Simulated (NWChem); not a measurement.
## CH6AlNO: energy and gradient calculation (part 1 of 2)

The run: energy and gradient calculation of CH6AlNO. Method and program: PBE0/def2-SVP, RKS (NWChem 7.3.0).

The geometry comes from this level: PBE0-D4/def2-TZVP.

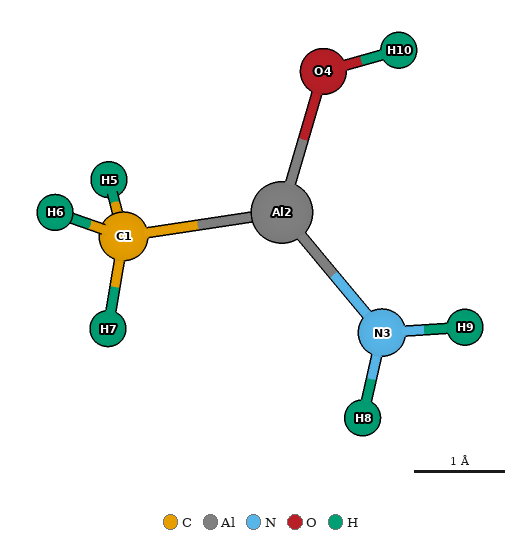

*The input geometry (ball-and-stick view, seen at a tilt; atoms are numbered from 1 in the order of the input). Sticks mark near contacts.*

Bond lengths as drawn: Al–C 1.94 Å, Al–N 1.77 Å, Al–O 1.70 Å, C–H 1.09 Å, H–N 1.01 Å and H–O 0.95 Å.

## Input file
```
start sp
title "CH6AlNO"
memory total 2200 mb

geometry noautosym nocenter noautoz
 C       -1.256300       1.059400      -0.079900
 Al       0.360100      -0.011800      -0.153900
 N        0.497500      -1.553400       0.706800
 O        1.665800       0.571500      -1.074400
 H       -1.627800       1.276900      -1.085300
 H       -1.064700       2.023600       0.399900
 H       -2.058000       0.565600       0.474700
 H       -0.239800      -1.950800       1.265800
 H        1.301300      -2.159000       0.719500
 H        2.504900       0.126700      -1.170100
end

basis spherical bse
 * library def2-SVP
end

dft
 xc pbe0
 grid fine
 convergence energy 1e-08
 iterations 100
 mulliken
 noprint "final vectors analysis"
end

task dft gradient
```

Machine: 1 thread of Intel Xeon (Granite Rapids), 16 GiB of memory available, shared host.

Launched with:
```bash
nwchem sp.nw > sp.out
```

## The program's output
```
Northwest Computational Chemistry Package (NWChem) 7.3.0
             --------------------------------------------------------

           Job information
           ---------------

    nwchem branch   = 7.3.0
    use scalapack   = T
    input           = sp.nw
    prefix          = sp.
    data base       = ./sp.db
    status          = startup
    nproc           =        1

           Memory information
           ------------------

    heap     =     72089596 doubles =      550.0 Mbytes
    stack    =     72089601 doubles =      550.0 Mbytes
    global   =    144179200 doubles =     1100.0 Mbytes (distinct from heap & stack)
    total    =    288358397 doubles =     2200.0 Mbytes
    verify   = yes
    hardfail = no

           Directory information
           ---------------------

  0 permanent = .
  0 scratch   = .

                                NWChem Input Module
                                -------------------

                                      CH6AlNO
                                      -------

 Scaling coordinates for geometry "geometry" by  1.889725989
 (inverse scale =  0.529177249)

                             Geometry "geometry" -> ""
                             -------------------------

 Output coordinates in angstroms (scale by  1.889725989 to convert to a.u.)

  No.       Tag          Charge          X              Y              Z
 ---- ---------------- ---------- -------------- -------------- --------------
    1 C                    6.0000    -1.25630000     1.05940000    -0.07990000
    2 Al                  13.0000     0.36010000    -0.01180000    -0.15390000
    3 N                    7.0000     0.49750000    -1.55340000     0.70680000
    4 O                    8.0000     1.66580000     0.57150000    -1.07440000
    5 H                    1.0000    -1.62780000     1.27690000    -1.08530000
    6 H                    1.0000    -1.06470000     2.02360000     0.39990000
    7 H                    1.0000    -2.05800000     0.56560000     0.47470000
    8 H                    1.0000    -0.23980000    -1.95080000     1.26580000
    9 H                    1.0000     1.30130000    -2.15900000     0.71950000
   10 H                    1.0000     2.50490000     0.12670000    -1.17010000

      Atomic Mass
      -----------

      C                 12.000000
      Al                26.981540
      N                 14.003070
      O                 15.994910
      H                  1.007825

 Effective nuclear repulsion energy (a.u.)     157.8060903057

            Nuclear Dipole moment (a.u.)
            ----------------------------
        X                 Y               Z
 ---------------- ---------------- ----------------
    24.1285883400    -0.4078028683   -10.4373345801

            XYZ format geometry
            -------------------
    10
 geometry
 C                    -1.25630000     1.05940000    -0.07990000
 Al                    0.36010000    -0.01180000    -0.15390000
 N                     0.49750000    -1.55340000     0.70680000
 O                     1.66580000     0.57150000    -1.07440000
 H                    -1.62780000     1.27690000    -1.08530000
 H                    -1.06470000     2.02360000     0.39990000
 H                    -2.05800000     0.56560000     0.47470000
 H                    -0.23980000    -1.95080000     1.26580000
 H                     1.30130000    -2.15900000     0.71950000
 H                     2.50490000     0.12670000    -1.17010000

 ==============================================================================
                                internuclear distances
 ------------------------------------------------------------------------------
       center one      |      center two      | atomic units |  angstroms
 ------------------------------------------------------------------------------
    2 Al               |   1 C                |     3.66709  |     1.94054
    3 N                |   2 Al               |     3.34658  |     1.77094
    4 O                |   2 Al               |     3.21387  |     1.70071
    5 H                |   1 C                |     2.06677  |     1.09369
    6 H                |   1 C                |     2.06716  |     1.09389
    7 H                |   1 C                |     2.06503  |     1.09277
    8 H                |   3 N                |     1.90293  |     1.00699
    9 H                |   3 N                |     1.90198  |     1.00648
   10 H                |   4 O                |     1.80377  |     0.95451
 ------------------------------------------------------------------------------
                         number of included internuclear distances:          9
 ==============================================================================

 ==============================================================================
                                 internuclear angles
 ------------------------------------------------------------------------------
        center 1       |       center 2       |       center 3       |  degrees
 ------------------------------------------------------------------------------
    2 Al               |   1 C                |   5 H                |   110.96
    2 Al               |   1 C                |   6 H                |   110.94
    2 Al               |   1 C                |   7 H                |   112.40
    5 H                |   1 C                |   6 H                |   106.70
    5 H                |   1 C                |   7 H                |   107.89
    6 H                |   1 C                |   7 H                |   107.71
    1 C                |   2 Al               |   3 N                |   121.78
    1 C                |   2 Al               |   4 O                |   118.09
    3 N                |   2 Al               |   4 O                |   120.14
    2 Al               |   3 N                |   8 H                |   123.82
    2 Al               |   3 N                |   9 H                |   126.29
    8 H                |   3 N                |   9 H                |   109.89
    2 Al               |   4 O                |  10 H                |   124.70
 ------------------------------------------------------------------------------
                            number of included internuclear angles:         13
 ==============================================================================

 Summary of "ao basis" -> "" (spherical)
 ------------------------------------------------------------------------------
       Tag                 Description            Shells   Functions and Types
 ---------------- ------------------------------  ------  ---------------------
 *                          def2-SVP                  on all atoms

                                 NWChem DFT Module
                                 -----------------

                                      CH6AlNO

                      Basis "ao basis" -> "ao basis" (spherical)
                      -----
  [basis functions not shown]

 Summary of "ao basis" -> "ao basis" (spherical)
 ------------------------------------------------------------------------------
       Tag                 Description            Shells   Functions and Types
 ---------------- ------------------------------  ------  ---------------------
 C                          def2-SVP                 6       14   3s2p1d
 Al                         def2-SVP                 8       18   4s3p1d
 N                          def2-SVP                 6       14   3s2p1d
 O                          def2-SVP                 6       14   3s2p1d
 H                          def2-SVP                 3        5   2s1p

 Summary of "ao basis" -> "ao basis" (spherical)
 ------------------------------------------------------------------------------
       Tag                 Description            Shells   Functions and Types
 ---------------- ------------------------------  ------  ---------------------
 C                          def2-SVP                 6       14   3s2p1d
 Al                         def2-SVP                 8       18   4s3p1d
 N                          def2-SVP                 6       14   3s2p1d
 O                          def2-SVP                 6       14   3s2p1d
 H                          def2-SVP                 3        5   2s1p

  Caching 1-el integrals
  itol2e modified to match energy
  convergence criterion.
  tol_rho modified to match energy
  convergence criterion.

            General Information
            -------------------
          SCF calculation type: DFT
          Wavefunction type:  closed shell.
          No. of atoms     :    10
          No. of electrons :    40
           Alpha electrons :    20
            Beta electrons :    20
          Charge           :     0
          Spin multiplicity:     1
          Use of symmetry is: off; symmetry adaption is: off
          Maximum number of iterations: 100
          AO basis - number of functions:    90
                     number of shells:    44
          Convergence on energy requested:  1.00D-08
          Convergence on density requested:  1.00D-05
          Convergence on gradient requested:  5.00D-04

              XC Information
              --------------
                         PBE0 Method XC Functional
                     Hartree-Fock (Exact) Exchange  0.250
          PerdewBurkeErnzerhof Exchange Functional  0.750
            Perdew 1991 LDA Correlation Functional  1.000 local
           PerdewBurkeErnz. Correlation Functional  1.000 non-local
```

Run time: the NWChem run behind this (10 atoms in its input) took 16 s of wall time on one thread of Intel Xeon 6975P-C (Granite Rapids). The machine was shared, so the time is rough.
